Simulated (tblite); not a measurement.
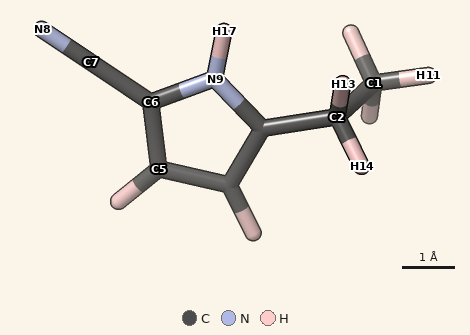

**Figure 1.** The starting structure (stick view, seen at a tilt; atoms are numbered from 1 in the order of the input). Bond lengths as drawn: C–C 1.38 to 1.53 Å, C–H 1.07 to 1.09 Å, C–N 1.15 to 1.37 Å and H–N 1.01 Å.

**Run report: C7H8N2, molecular dynamics**

- system: C7H8N2
- method: GFN2-xTB Langevin dynamics, gas phase (tblite 0.8.0)

Input:
```
{"job": {"kind": "md", "xc": "GFN2-xTB", "basis": "xTB", "temperature": 300, "steps": 2000, "every": 50}, "charge": 0, "multiplicity": 1}
C     -2.426498    -0.302364     0.356894
C     -1.513792     0.807161    -0.174375
C     -0.110786     0.328740    -0.320817
C      0.530793    -0.240187    -1.400691
C      1.836789    -0.556751    -1.008947
C      1.966195    -0.172703     0.314937
C      3.068387    -0.258556     1.166514
N      3.975607    -0.326412     1.868970
N      0.766331     0.360049     0.710889
H     -2.419726    -1.151871    -0.321491
H     -3.446910     0.061178     0.447958
H     -2.091151    -0.641588     1.334743
H     -1.542176     1.659034     0.510324
H     -1.878392     1.140122    -1.147297
H      0.103240    -0.403870    -2.370025
H      2.600248    -1.010604    -1.609076
H      0.574845     0.720652     1.631581
```

The first line tells a small driver script what to run in tblite; the rest is the geometry in Å.

Hardware: 1 CPU thread, shared host.

Run as:
```bash
OMP_NUM_THREADS=1 python <driver script> task.json out
```

What the program printed:
```
t/fs     T/K      E/eV
    0.0   259.0   -676.94535
   25.0   198.8   -676.49519
   50.0   232.1   -676.41790
   75.0   253.1   -676.44914
  100.0   309.5   -676.55088
  125.0   278.6   -676.46378
  150.0   316.2   -676.63349
  175.0   230.9   -676.53980
  200.0   309.6   -676.58150
  225.0   226.5   -676.35460
  250.0   281.8   -676.45406
  275.0   238.3   -676.30015
  300.0   250.4   -676.19241
  325.0   256.2   -676.21525
  350.0   254.2   -676.41797
  375.0   278.8   -676.48237
  400.0   266.5   -676.44313
  425.0   260.3   -676.34166
  450.0   255.1   -676.26378
  475.0   237.4   -676.20128
  500.0   281.4   -676.16713
  525.0   339.0   -676.26864
  550.0   450.8   -676.40319
  575.0   271.3   -676.16971
  600.0   267.2   -676.32842
  625.0   386.6   -676.56579
  650.0   278.6   -676.43022
  675.0   298.1   -676.45395
  700.0   227.0   -676.37606
  725.0   212.0   -676.25291
  750.0   317.6   -676.27908
  775.0   398.4   -676.33179
  800.0   293.1   -676.21404
  825.0   397.3   -676.49998
  850.0   275.5   -676.21932
  875.0   304.6   -676.28487
  900.0   398.3   -676.49362
  925.0   283.1   -676.44665
  950.0   265.5   -676.33584
  975.0   332.7   -676.44447
 1000.0   406.5   -676.43301
```

Trajectory as extended XYZ (Å, eV, eV/Å), 13 of the 41 frames kept, from step=0 to step=40:
```
17
Properties=species:S:1:pos:R:3:forces:R:3 step=0 time_fs=0.0 energy=-676.94535 temperature=259.0
C    -2.4265   -0.3024    0.3569    0.0033   0.0047  -0.0031
C    -1.5138    0.8072   -0.1744    0.0048   0.0005  -0.0040
C    -0.1108    0.3287   -0.3208   -0.0003  -0.0033   0.0051
C     0.5308   -0.2402   -1.4007   -0.0024   0.0027  -0.0027
C     1.8368   -0.5568   -1.0089   -0.0022   0.0018   0.0032
C     1.9662   -0.1727    0.3149   -0.0070  -0.0012  -0.0063
C     3.0684   -0.2586    1.1665   -0.0048  -0.0045  -0.0066
N     3.9756   -0.3264    1.8690    0.0024  -0.0043   0.0021
N     0.7663    0.3600    0.7109    0.0028  -0.0002   0.0002
H    -2.4197   -1.1519   -0.3215    0.0035  -0.0002   0.0023
H    -3.4469    0.0612    0.4480   -0.0019  -0.0015   0.0050
H    -2.0912   -0.6416    1.3347   -0.0016  -0.0003  -0.0037
H    -1.5422    1.6590    0.5103    0.0001  -0.0002  -0.0051
H    -1.8784    1.1401   -1.1473   -0.0047  -0.0037   0.0020
H     0.1032   -0.4039   -2.3700    0.0026  -0.0030   0.0039
H     2.6002   -1.0106   -1.6091    0.0042   0.0071   0.0039
H     0.5748    0.7207    1.6316    0.0012   0.0058   0.0037
17
Properties=species:S:1:pos:R:3:forces:R:3 step=3 time_fs=75.0 energy=-676.44914 temperature=253.1
C    -2.4844   -0.2640    0.3974   -0.0424  -0.0672   1.3359
C    -1.5958    0.9157    0.0286   -1.0147   1.3258  -0.4820
C    -0.2545    0.4098   -0.2298   -0.6007  -0.2390  -0.6948
C     0.3027   -0.1630   -1.3535   -0.0328   0.7338   0.4405
C     1.5942   -0.5118   -1.0306    0.9695   0.0938   0.6806
C     1.8091   -0.2054    0.3165   -0.6578  -0.2298  -0.0764
C     2.9200   -0.4128    1.1399    2.7535  -1.5516   1.4885
N     3.8746   -0.7568    1.7537   -3.1422   1.4058  -1.9133
N     0.5775    0.2651    0.7775    2.7881  -0.2494   0.3366
H    -2.0975   -1.1794   -0.0047    0.4305  -0.4353  -0.1426
H    -3.4795   -0.2086    0.0213   -0.7606   0.4568  -0.1079
H    -2.5207   -0.3628    1.5072   -0.0574  -0.0410  -0.7750
H    -1.5873    1.7077    0.8183   -0.0169  -0.6721  -0.3846
H    -1.9443    1.4310   -0.8910   -0.0778  -0.3708   0.3581
H    -0.0798   -0.1642   -2.3261   -0.6095  -0.1433  -0.8511
H     2.3096   -0.8551   -1.7304    0.4840  -0.3778  -0.1696
H     0.5399    0.7023    1.6606   -0.4129   0.3614   0.9571
17
Properties=species:S:1:pos:R:3:forces:R:3 step=7 time_fs=175.0 energy=-676.53980 temperature=230.9
C    -2.6661   -0.3007    0.4824    0.3601  -0.1399   0.6317
C    -1.6362    0.8622    0.3881    0.1659  -0.7908   0.2425
C    -0.3079    0.3372   -0.0911    0.3213  -0.0984   0.1352
C     0.2545    0.0764   -1.3451   -1.1906   1.1250   0.3126
C     1.5774   -0.2923   -1.1481   -0.1757  -0.2813  -1.6191
C     1.7765   -0.3270    0.1923   -0.2341  -0.0569   0.7949
C     2.8769   -0.6672    0.8982    3.9308  -1.0117   2.8834
N     3.7874   -0.9132    1.5996   -2.0214   0.4975  -1.7045
N     0.6370    0.0150    0.8659   -1.4161   0.7595  -1.4906
H    -3.0911   -0.5800   -0.4881    0.3977   0.0479   0.3195
H    -3.4822   -0.0480    1.1546   -0.1647   0.3395  -0.1642
H    -2.1937   -1.1735    0.9877   -0.1381   0.4331  -0.7113
H    -1.4742    1.2999    1.3969   -0.1862  -0.2612  -0.4812
H    -1.9869    1.6562   -0.2592   -0.1593   0.0241  -0.1920
H    -0.1734    0.3069   -2.3189   -0.0629  -0.2739   0.5534
H     2.2311   -0.5276   -1.9823    0.0709   0.0138   0.6535
H     0.4637    0.2405    1.8372    0.5024  -0.3263  -0.1638
17
Properties=species:S:1:pos:R:3:forces:R:3 step=10 time_fs=250.0 energy=-676.45406 temperature=281.8
C    -2.4888   -0.2977    0.6473    0.1616   0.8306   0.7381
C    -1.7288    0.9075    0.1231   -0.1444   1.4513   0.4907
C    -0.3209    0.6160   -0.1446    0.4756  -1.3425   1.8077
C     0.2984    0.6067   -1.3380    2.0708  -0.6539  -0.1429
C     1.5947    0.0823   -1.0736    1.5522  -0.5878  -0.3543
C     1.7117   -0.2651    0.2785    0.3911  -0.3885  -0.7894
C     2.8284   -0.8993    0.9242   -0.8182   1.3926  -0.8869
N     3.8633   -1.2029    1.3198   -0.2315  -0.3426   0.1550
N     0.5139    0.0389    0.8295   -1.3619   0.9590  -0.8529
H    -2.3549   -1.1586    0.0158   -0.0010  -0.2092  -0.0660
H    -3.5209    0.0238    0.6725   -0.3250  -0.4603   0.2142
H    -2.1156   -0.4736    1.6677   -0.4220  -0.3786  -0.3725
H    -1.7444    1.7525    0.8626   -0.3439  -0.6026  -0.2781
H    -2.1933    1.3042   -0.7847    0.0823  -0.1508  -0.0063
H    -0.1323    0.8924   -2.2701    0.1828   0.1453  -0.1661
H     2.4845   -0.1024   -1.7088   -1.1206   0.3636   0.0774
H     0.2759   -0.0488    1.7929   -0.1480  -0.0257   0.4322
17
Properties=species:S:1:pos:R:3:forces:R:3 step=13 time_fs=325.0 energy=-676.21525 temperature=256.2
C    -2.6764   -0.1473    0.7136    2.5960   0.1697  -1.9724
C    -1.7620    1.0151    0.1777    1.1109  -0.6950  -0.2881
C    -0.2768    0.6436   -0.0624   -0.0706  -0.5213  -1.7437
C     0.4255    0.5613   -1.2933   -0.0554   0.6515   1.0641
C     1.7621    0.1283   -1.0731   -1.0351   0.4697  -1.3479
C     1.8084   -0.1594    0.2779   -0.0264  -0.0636  -0.3181
C     2.8385   -0.9148    0.8360   -1.9331   1.6714  -0.1756
N     3.6394   -1.5171    1.3596    1.9004  -1.4453   0.9828
N     0.5936    0.1824    0.8578    0.5589  -0.5925   1.0461
H    -2.1413   -1.0132    0.2790   -1.0129  -0.1597   0.1633
H    -3.6385    0.0212    0.2812   -0.5078  -0.3432   0.2785
H    -2.6162   -0.2456    1.7616   -0.3693   0.1090   0.9904
H    -1.7344    1.7975    0.9138   -0.3082   0.7219   0.0366
H    -2.1729    1.3219   -0.8054    0.3781   0.1631   0.7259
H     0.0573    0.9280   -2.2222   -0.2138  -0.0098  -0.2903
H     2.5303    0.0789   -1.9053   -1.0560  -0.1808   1.5969
H     0.4219    0.0706    1.8650    0.0442   0.0550  -0.7485
17
Properties=species:S:1:pos:R:3:forces:R:3 step=17 time_fs=425.0 energy=-676.34166 temperature=260.3
C    -2.5645    0.1106    1.1011    2.0156  -0.2660  -0.8107
C    -1.5992    1.2637    0.5557   -0.7219  -0.5315   0.2322
C    -0.2729    0.7165    0.0287   -0.5395   0.8267   0.9753
C     0.3189    0.6825   -1.2013   -0.3056  -0.7841  -1.5795
C     1.5882    0.0267   -1.0826   -2.4615   1.0675   0.8473
C     1.7490   -0.2635    0.2444   -0.4085   0.8580   0.5575
C     2.7844   -0.7537    1.0189    1.6793  -1.1085  -0.0391
N     3.7044   -1.2461    1.5222   -0.9016   0.5587  -0.1702
N     0.6606    0.2473    0.8939   -0.7629  -0.2112   0.2458
H    -3.0725   -0.4009    0.2883    0.2229   0.1307  -0.2454
H    -3.3017    0.4309    1.7604   -1.1978   1.1957   0.9130
H    -2.0473   -0.6669    1.6774    0.3931   0.2218  -0.3176
H    -1.4705    2.0987    1.2965    0.2663  -1.1085  -0.1777
H    -2.1854    1.7586   -0.2254    0.3704  -0.2265  -0.3162
H    -0.2213    0.8995   -2.1509    0.8445  -0.0306   0.9572
H     2.1904   -0.1880   -1.8681    1.6039  -0.5406  -1.7777
H     0.5058    0.1398    1.8690   -0.0966  -0.0517   0.7059
17
Properties=species:S:1:pos:R:3:forces:R:3 step=20 time_fs=500.0 energy=-676.16713 temperature=281.4
C    -2.5106    0.1277    1.0054   -1.8529   0.6272   1.7085
C    -1.5760    1.3135    0.8477   -0.7008   0.8675  -1.0749
C    -0.3112    0.8624    0.2114    0.0445  -0.7183   2.3026
C    -0.0080    0.6072   -1.0978    0.4061  -0.7627  -0.4506
C     1.2338   -0.1247   -1.0657   -1.8531   1.8171   1.8325
C     1.6301   -0.1737    0.2521    1.0006  -0.7933   1.2282
C     2.9089   -0.5912    0.7690    0.7633   0.5228   1.3274
N     3.9149   -0.7079    1.3597   -2.2759  -0.0126  -1.5962
N     0.6381    0.3312    1.0967    0.4819   0.2126  -2.5477
H    -2.8038   -0.3203    0.1049   -0.4690  -0.1255  -1.5213
H    -3.4683    0.3610    1.6075    1.3148   0.1018  -1.0199
H    -2.0901   -0.6797    1.5443    0.9410  -0.6175   0.8159
H    -1.4751    1.8189    1.8086    0.3941  -0.0875  -0.0620
H    -1.9876    2.0524    0.1254   -0.2506  -0.3019   0.5135
H    -0.6608    0.8504   -1.9817    1.0747  -0.3181   1.2415
H     1.8186   -0.5056   -1.8031    1.1033  -0.6793  -2.0149
H     0.6561    0.2980    2.1140   -0.1220   0.2674  -0.6826
17
Properties=species:S:1:pos:R:3:forces:R:3 step=23 time_fs=575.0 energy=-676.16971 temperature=271.3
C    -2.7874    0.2919    1.1424   -1.3269  -0.4062  -1.5616
C    -1.6174    1.2718    1.0483    1.3335  -2.1774   1.7698
C    -0.3790    0.7350    0.3696    0.9167   0.2212  -1.4727
C    -0.0681    0.6621   -1.0126    0.3503   0.2460  -0.1100
C     1.3266    0.3753   -1.1299   -1.7881  -0.6802   1.7831
C     1.8230    0.0936    0.1431   -2.9237   2.0212   0.0961
C     3.0057   -0.4605    0.5227   -0.4617   0.0358   0.2266
N     3.8478   -1.1232    0.9092    1.5606  -0.7096   0.4627
N     0.7808    0.4501    1.0552    0.4750  -0.5231  -0.9201
H    -2.7991   -0.3869    0.2434   -0.1138   0.7902   0.5978
H    -3.8022    0.8257    1.1711    1.5338  -0.7168   0.0917
H    -2.7034   -0.3888    1.9749   -0.0127   0.1202   0.3691
H    -1.2916    1.4180    2.1029   -0.2625   0.5545  -0.5070
H    -1.9059    2.1571    0.5903   -0.4739   1.5585  -0.7125
H    -0.7005    0.7996   -1.9495    0.7180  -0.0512   1.8629
H     1.8565    0.1796   -1.9968    0.6573  -0.1243  -1.3322
H     0.9079    0.4875    2.0695   -0.1820  -0.1588  -0.6437
17
Properties=species:S:1:pos:R:3:forces:R:3 step=27 time_fs=675.0 energy=-676.45395 temperature=298.1
C    -2.6274   -0.1067    1.1733   -0.1565   1.0346   0.0600
C    -1.7352    1.1751    1.2520   -1.2105  -0.1515   0.5916
C    -0.4562    0.8892    0.5796    0.1069   0.8264   0.6216
C    -0.0467    1.1513   -0.7120   -0.4501  -0.3787  -0.0145
C     1.2017    0.5514   -0.9020    0.3160   0.2362  -0.2753
C     1.5496    0.0338    0.3449    0.6783   0.4017  -0.2738
C     2.7661   -0.5346    0.7003    2.8142  -2.0468  -0.6301
N     3.7897   -1.1195    0.7289   -2.6525   1.6927   0.3124
N     0.5589    0.3132    1.2438    0.3521   0.0651  -3.0313
H    -2.5708   -0.3878    0.1212   -0.4892  -0.2485   0.2110
H    -3.6708    0.0898    1.5164    0.8350  -0.0604  -0.4924
H    -2.2323   -0.8911    1.7764    0.3053  -0.5780   0.3724
H    -1.6440    1.5748    2.3063    0.0449  -0.5122  -1.0978
H    -2.2880    1.8743    0.6360    0.0516   0.6083   0.1150
H    -0.6576    1.6928   -1.4048    0.0863  -0.1200  -0.2745
H     1.7903    0.5320   -1.8326   -0.4349  -0.0313   0.8995
H     0.6724    0.0462    2.1483   -0.1970  -0.7375   2.9065
17
Properties=species:S:1:pos:R:3:forces:R:3 step=30 time_fs=750.0 energy=-676.27908 temperature=317.6
C    -2.8214   -0.1373    1.0542    0.1547   0.9411  -0.3037
C    -1.9284    1.1265    1.1532   -0.4645  -0.9556  -0.6091
C    -0.5503    0.8744    0.6713    0.4119  -0.6115   0.3038
C    -0.0422    1.2042   -0.5709   -1.8368   1.3993   0.5309
C     1.2221    0.7208   -0.6708    1.1291  -0.3338   0.1805
C     1.5222    0.0598    0.5095    0.3306  -0.2401  -0.0049
C     2.8250   -0.4512    0.7407   -4.1267   0.9854   0.0424
N     3.7735   -0.9994    0.9971    3.0305  -1.3131   0.5552
N     0.3927    0.1111    1.3198   -0.3790  -0.5742   1.2797
H    -2.7788   -0.5223    0.0363    0.1006  -0.2231   0.2072
H    -3.8179    0.2571    1.2124   -0.3278  -0.5143   0.2368
H    -2.5452   -0.8754    1.7881   -0.0864  -0.2564   0.0309
H    -2.0529    1.5461    2.1185    0.5405   0.1181   1.2896
H    -2.4268    1.8400    0.5283    0.1282   0.5910  -0.8224
H    -0.5289    1.9402   -1.1895    0.0226  -0.3919  -0.3111
H     1.8622    0.8458   -1.5040    0.4959   0.0142  -0.3363
H     0.1789   -0.4229    2.2522    0.8765   1.3649  -2.2695
17
Properties=species:S:1:pos:R:3:forces:R:3 step=33 time_fs=825.0 energy=-676.49998 temperature=397.3
C    -2.9036    0.0504    0.9299    0.7035  -0.0869  -0.6013
C    -1.8436    1.0130    1.4489   -0.4785   0.4489   1.3572
C    -0.5706    0.7953    0.7217   -1.7428   1.8126  -0.9371
C    -0.1239    1.3274   -0.4766    1.7710  -1.2409   0.9431
C     1.2057    0.8449   -0.5848    0.0016   0.4016   0.3813
C     1.5303    0.0893    0.5392   -1.3815   0.8461  -1.0278
C     2.7085   -0.3541    1.0915   -0.9042  -0.1602  -0.5231
N     3.5728   -0.7996    1.6823    1.4976  -0.4929   0.7431
N     0.3532    0.0345    1.2450    1.6940  -1.0051   1.4765
H    -3.1035    0.3502   -0.1028   -0.3631  -0.2373   0.2015
H    -3.7843    0.0978    1.5513   -0.1950  -0.2273  -0.1058
H    -2.4426   -0.9546    0.9000   -0.6185   0.3489   0.1477
H    -1.6763    0.7997    2.5347    0.0138   0.0451  -0.5847
H    -2.2237    2.0676    1.4418    0.4670  -0.7573  -0.4323
H    -0.5464    2.0335   -1.1217   -0.6352   0.3871  -0.5192
H     1.9323    1.1232   -1.2956    0.3353   0.1543  -0.7577
H     0.3220   -0.3383    2.1763   -0.1648  -0.2368   0.2387
17
Properties=species:S:1:pos:R:3:forces:R:3 step=37 time_fs=925.0 energy=-676.44665 temperature=283.1
C    -3.2329    0.4798    1.0233    0.3129   0.8953  -0.1799
C    -2.0428    1.2612    1.6186   -0.5037   1.1080  -1.1942
C    -0.7902    1.0969    0.8100    0.1055  -0.3205   0.7058
C    -0.2075    1.5420   -0.3611   -0.3998   0.2632  -0.3078
C     1.1049    1.0919   -0.3706    1.1137  -0.8020   0.4696
C     1.3429    0.3181    0.7980   -0.4298   0.9400  -1.6018
C     2.4763   -0.3977    1.2056   -1.8104   1.2098  -0.6194
N     3.4090   -0.9635    1.5198    1.4802  -0.9355   0.5246
N     0.1501    0.3654    1.4373    0.0246  -1.7600   2.9330
H    -3.6836    0.9435    0.1434    0.2799   0.1458   0.1525
H    -3.9665    0.4134    1.7814   -0.9637  -0.0343   0.6826
H    -2.9610   -0.5082    0.7545    0.4565  -0.9181  -0.2410
H    -1.8332    0.8601    2.6277   -0.2550   0.5940  -0.3974
H    -2.3112    2.3774    1.6061    0.2984  -1.4628   0.4584
H    -0.6682    2.0771   -1.1844    0.0896  -0.0194   0.5041
H     1.8543    1.2895   -1.1145   -0.0990  -0.0170  -0.0679
H    -0.0173   -0.1569    2.3661    0.3000   1.1136  -1.8211
17
Properties=species:S:1:pos:R:3:forces:R:3 step=40 time_fs=1000.0 energy=-676.43301 temperature=406.5
C    -3.2088    0.8046    0.8056   -0.2471  -1.7189  -0.2101
C    -2.1495    1.6262    1.5155   -0.2144  -0.4457   0.6606
C    -0.8156    1.1907    1.0188    0.6801  -0.7820  -0.9520
C    -0.3174    1.3667   -0.3008   -1.2609   1.3849   1.6583
C     0.9942    0.9696   -0.2644    0.1842  -0.2824  -0.1838
C     1.2390    0.3796    0.9568    0.9842  -0.7525  -0.0490
C     2.3955   -0.3421    1.2492    2.3518  -2.3478   1.0270
N     3.3029   -1.0607    1.4820   -2.5084   2.2593  -0.6813
N     0.1076    0.4158    1.7068   -1.5704   1.6710  -0.1487
H    -3.0537    0.8069   -0.2870    0.0126   0.0730   0.5379
H    -4.2213    1.1296    0.9937   -0.1432   0.2736   0.1639
H    -3.1569   -0.2706    1.1413    0.0080   0.9431  -0.3502
H    -2.2791    1.5892    2.6278    0.3250  -0.3177  -0.7916
H    -2.3267    2.6487    1.2457    0.1702   0.7418  -0.2245
H    -0.7736    1.9614   -1.0966    0.1073  -0.4749   0.5515
H     1.6765    1.1212   -1.0475    0.7189  -0.1757  -0.6119
H    -0.0457    0.1744    2.6826    0.4020  -0.0490  -0.3961
```

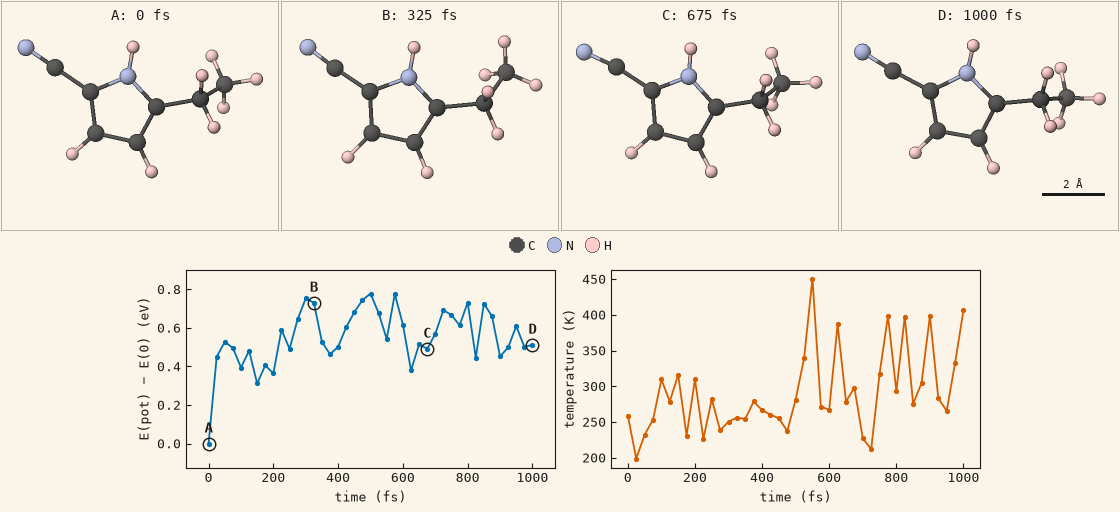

**Figure 2.** Frames of the molecular dynamics (ball-and-stick, seen at a tilt) above the curves, on which the letters mark them. The trajectory kept here has 41 frames over 1000 fs. The temperature starts at 259 K, ranges from 199 to 451 K and averages 318 K over the second half. The potential energy ends 0.512 eV above its first value. After an unweighted best fit of the last frame on the first, the root-mean-square displacement is 0.27 Å, and H15 has moved furthest (0.44 Å).

Summary:

| quantity | value |
| --- | --- |
| outcome | finished |
| mean temperature over the second half | 318 K |
| trajectory | 41 frames kept, 1000 fs |
| wall time | 11 s |
| peak memory | 0.18 GiB |

Hardware: one thread of AMD EPYC 9R14. The machine was shared with other jobs.
